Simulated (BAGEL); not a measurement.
# GaNH3 (SMILES [NH2][GaH]): a chain of runs

We compute a series of 8 runs (UHF/def2-SVP) of GaH3N. 

Program for the calculation: BAGEL 1.2.2.

### Step 1. The system as given

GaNH3: 5 atoms, total charge 0, spin state doublet. SMILES: `[NH2][GaH]`. One bond was lengthened or shortened from a relaxed shape.

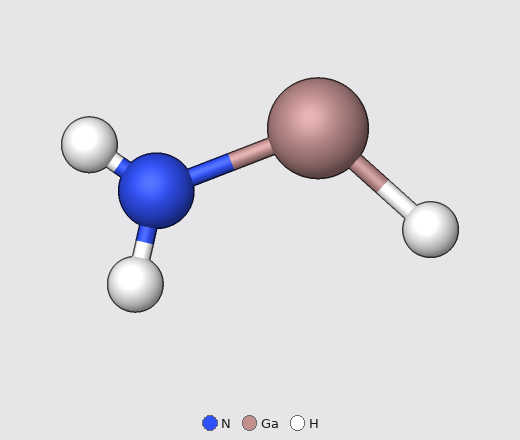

Viewed from a chosen angle; nitrogen blue, gallium pink, hydrogen white.

### Step 2. The energy at UHF/def2-SVP (density fitting with svp-jkfit) (run 1)

hf.json

```json
{ "bagel": [

{
  "title": "molecule",
  "basis": "svp",
  "df_basis": "svp-jkfit",
  "angstrom": true,
  "geometry": [
    { "atom": "N", "xyz": [      -0.197399,      -0.816763,       0.134778 ] },
    { "atom": "Ga", "xyz": [       0.830001,       0.650137,       0.487078 ] },
    { "atom": "H", "xyz": [      -0.932299,      -0.834063,      -0.555022 ] },
    { "atom": "H", "xyz": [      -0.115200,      -1.569300,       0.532000 ] },
    { "atom": "H", "xyz": [       0.522701,       1.965137,      -0.360022 ] }
  ]
},

{
  "title": "uhf",
  "nopen": 1
},

{
  "title": "print",
  "file": "orbitals.molden",
  "orbitals": true
}

]}
```

Command:

```bash
$ BAGEL_NUM_THREADS=1 BAGEL hf.json > hf.out
```

Standard output:

```text
* using 1 threads per process

  ===============================================================
  ===============================================================

  *** Geometry ***

  { "atom" : "N", "xyz" : [     -0.373030,     -1.543458,      0.254694 ] },
  { "atom" : "Ga", "xyz" : [      1.568475,      1.228581,      0.920444 ] },
  { "atom" : "H", "xyz" : [     -1.761790,     -1.576151,     -1.048840 ] },
  { "atom" : "H", "xyz" : [     -0.217696,     -2.965547,      1.005334 ] },
  { "atom" : "H", "xyz" : [      0.987762,      3.713571,     -0.680343 ] },

  Number of auxiliary basis functions:      397

  Since a DF basis is specified, we compute 2- and 3-index integrals:
    o Being stored without compression. Storage requirement is 0.012 GB

  Number of basis functions:       61
  Number of electrons      :       41

    * METHOD: MOLECULE                             0.09

  *** Open-shell HF ***

  === Nuclear Repulsion ===
    96.4210006044

      * DIIS with orbital gradients will be used.

  === UHF iteration (svp) ===
      0      -1978.91433334          0.05156223           0.04
      1      -1979.02785836          0.03776668           0.04
      2      -1979.07462732          0.02349425           0.04
      3      -1979.10516952          0.00147162           0.04
      4      -1979.10586019          0.00068311           0.04
      5      -1979.10598999          0.00028150           0.04
      6      -1979.10605357          0.00011127           0.04
      7      -1979.10607572          0.00003414           0.04
      8      -1979.10607959          0.00001604           0.04
      9      -1979.10608069          0.00000565           0.04
     10      -1979.10608080          0.00000229           0.04
     11      -1979.10608080          0.00000109           0.04
     12      -1979.10608081          0.00000037           0.04
     13      -1979.10608081          0.00000012           0.04
     14      -1979.10608081          0.00000006           0.04
     15      -1979.10608081          0.00000005           0.04
     16      -1979.10608081          0.00000003           0.04
     17      -1979.10608081          0.00000002           0.04
     18      -1979.10608081          0.00000001           0.04
    * SCF iteration converged.

    * S^2 (UHF) is 0.7560

    * Permanent dipole moment:
           (    0.126568,     0.316126,    -0.013507) a.u.

    * METHOD: UHF                                  0.91

    * METHOD: PRINT                                0.00

  ===============================================================
```

Run time: 1.3 s. Hardware: 1 thread of Intel Xeon 6975P-C (Granite Rapids), shared host; peak memory 0.14 GiB.

### Step 3. Bond 4-1 at 1.006 A: the energy at UHF/def2-SVP (density fitting with svp-jkfit) (run 2)

input.json

```json
{ "bagel" : [

{
  "title" : "molecule",
  "basis" : "svp",
  "df_basis" : "svp-jkfit",
  "angstrom" : true,
  "geometry" : [
    { "atom" : "N", "xyz" : [      -0.211898,      -0.684019,       0.064710 ] },
    { "atom" : "Ga", "xyz" : [       0.815502,       0.782881,       0.417010 ] },
    { "atom" : "H", "xyz" : [      -0.946798,      -0.701319,      -0.625090 ] },
    { "atom" : "H", "xyz" : [      -0.115200,      -1.569300,       0.532000 ] },
    { "atom" : "H", "xyz" : [       0.508202,       2.097881,      -0.430090 ] }
  ]
},

{ "title" : "uhf", "nopen" : 1 },

{ "title" : "print", "file" : "orbitals.molden", "orbitals" : true }

]}
```

Command:

```bash
$ BAGEL_NUM_THREADS=1 BAGEL input.json > input.out
```

Standard output:

```text
* using 1 threads per process

  ===============================================================
  ===============================================================

  *** Geometry ***

  { "atom" : "N", "xyz" : [     -0.400429,     -1.292609,      0.122284 ] },
  { "atom" : "Ga", "xyz" : [      1.541075,      1.479431,      0.788035 ] },
  { "atom" : "H", "xyz" : [     -1.789189,     -1.325301,     -1.181249 ] },
  { "atom" : "H", "xyz" : [     -0.217696,     -2.965547,      1.005334 ] },
  { "atom" : "H", "xyz" : [      0.960363,      3.964421,     -0.812752 ] },

  Number of auxiliary basis functions:      397

  Since a DF basis is specified, we compute 2- and 3-index integrals:
    o Being stored without compression. Storage requirement is 0.012 GB

  Number of basis functions:       61
  Number of electrons      :       41

    * METHOD: MOLECULE                             0.10

  *** Open-shell HF ***

  === Nuclear Repulsion ===
    95.4200543954

      * DIIS with orbital gradients will be used.

  === UHF iteration (svp) ===
      0      -1978.95853014          0.04807753           0.04
      1      -1979.05826041          0.03605872           0.04
      2      -1979.10091044          0.02358014           0.04
      3      -1979.13284373          0.00140184           0.04
      4      -1979.13355503          0.00062093           0.04
      5      -1979.13368279          0.00027747           0.04
      6      -1979.13374353          0.00010717           0.04
      7      -1979.13376501          0.00003400           0.04
      8      -1979.13376890          0.00001603           0.04
      9      -1979.13377000          0.00000520           0.04
     10      -1979.13377008          0.00000197           0.05
     11      -1979.13377009          0.00000098           0.04
     12      -1979.13377010          0.00000035           0.04
     13      -1979.13377010          0.00000012           0.04
     14      -1979.13377010          0.00000009           0.04
     15      -1979.13377010          0.00000006           0.04
     16      -1979.13377010          0.00000004           0.04
     17      -1979.13377010          0.00000001           0.04
     18      -1979.13377010          0.00000001           0.04
    * SCF iteration converged.

    * S^2 (UHF) is 0.7562

    * Permanent dipole moment:
           (    0.123514,     0.356211,    -0.033418) a.u.

    * METHOD: UHF                                  0.89

    * METHOD: PRINT                                0.00

  ===============================================================
```

Wall time 1.3 s (1 thread of Intel Xeon 6975P-C (Granite Rapids), shared host); peak memory 0.14 GiB.

Runs 3 to 7 aren't shown in full; the table further down has their settings and results.

### Step 4. Bond 4-1 at 2.816 A: the energy at UHF/def2-SVP (density fitting with svp-jkfit) (run 8)

hf.json

```json
{ "bagel": [

{
  "title": "molecule",
  "basis": "svp",
  "df_basis": "svp-jkfit",
  "angstrom": true,
  "geometry": [
    { "atom": "N", "xyz": [   -0.385958,    0.909522,   -0.776430 ] },
    { "atom": "Ga", "xyz": [    0.641442,    2.376422,   -0.424130 ] },
    { "atom": "H", "xyz": [   -1.120858,    0.892222,   -1.466230 ] },
    { "atom": "H", "xyz": [   -0.115200,   -1.569300,    0.532000 ] },
    { "atom": "H", "xyz": [    0.334142,    3.691422,   -1.271230 ] }
  ]
},
{ "title": "uhf", "nopen": 1 },
{ "title": "print", "file": "orbitals.molden", "orbitals": true }

]}
```

Command:

```bash
$ BAGEL_NUM_THREADS=1 BAGEL hf.json > hf.out
```

Standard output:

```text
* using 1 threads per process

  ===============================================================
  ===============================================================

  *** Geometry ***

  { "atom" : "N", "xyz" : [     -0.729355,      1.718747,     -1.467240 ] },
  { "atom" : "Ga", "xyz" : [      1.212150,      4.490787,     -0.801490 ] },
  { "atom" : "H", "xyz" : [     -2.118115,      1.686055,     -2.770773 ] },
  { "atom" : "H", "xyz" : [     -0.217696,     -2.965547,      1.005334 ] },
  { "atom" : "H", "xyz" : [      0.631437,      6.975777,     -2.402277 ] },

  Number of auxiliary basis functions:      397

  Since a DF basis is specified, we compute 2- and 3-index integrals:
    o Being stored without compression. Storage requirement is 0.012 GB

  Number of basis functions:       61
  Number of electrons      :       41

    * METHOD: MOLECULE                             0.09

  *** Open-shell HF ***

  === Nuclear Repulsion ===
    90.3452104093

      * DIIS with orbital gradients will be used.

  === UHF iteration (svp) ===
      0      -1978.56079574          0.06324653           0.04
      1      -1977.19638696          0.14314907           0.04
      2      -1977.04926376          0.14460092           0.04
      3      -1978.82793693          0.02801884           0.04
      4      -1978.88773900          0.01021928           0.04
      5      -1978.89653074          0.00361050           0.04
      6      -1978.89855477          0.00151691           0.04
      7      -1978.89939468          0.00104705           0.04
      8      -1978.90022901          0.00060526           0.04
      9      -1978.90066014          0.00028925           0.04
[... 86 lines of this table left out ...]
     96      -1978.90058541          0.00001048           0.04
     97      -1978.90058620          0.00001089           0.04
     98      -1978.90058718          0.00000826           0.04
     99      -1978.90058800          0.00000860           0.04
    * Max iteration reached in SCF.

    * S^2 (UHF) is 0.7553

    * Permanent dipole moment:
           (   -1.232276,    -1.564570,    -0.506897) a.u.

    * METHOD: UHF                                  3.81

    * METHOD: PRINT                                0.00

  ===============================================================
```

Run time: 4.2 s. Hardware: 1 thread of Intel Xeon 6975P-C (Granite Rapids), shared host; peak memory 0.14 GiB.

No converged result was reached.

### Step 5. Overview of the runs

```
run              partner    energy (Eh)  dipole moment (D)   ⟨S²⟩  wall time
  1  bond 4-1 at 0.855 A   -1979.106081               0.87  0.756      1.3 s
  2  bond 4-1 at 1.006 A   -1979.133770               0.96  0.756      1.3 s
  3  bond 4-1 at 1.157 A   -1979.116905               1.01  0.756      1.3 s
  4  bond 4-1 at 1.358 A   -1979.071211               1.00  0.757      1.4 s
  5  bond 4-1 at 1.609 A   -1979.008954               0.82  0.758      1.5 s
  6  bond 4-1 at 1.911 A   -1978.984249               0.42  1.518      1.9 s
  7  bond 4-1 at 2.313 A  not converged                  –      –      4.2 s
  8  bond 4-1 at 2.816 A  not converged                  –      –      4.2 s
```

### Step 6. Outcome

```
                          quantity           value
 bond 4-1 at 1.911 A: total energy  -1978.98425 Eh
bond 4-1 at 1.911 A: dipole moment          0.42 D
         bond 4-1 at 1.911 A: ⟨S²⟩           1.518
```

**Reading.** The lowest energy is that of run 2; the highest lies 4.069 eV above it. Spin contamination of the reference: run 6 ⟨S²⟩ = 1.52. Values this far off mean a mixture of spin states, so those rows aren't the state named. All runs together took 17 s, the longest 4.2 s. 2 of the 8 runs gave no usable result.
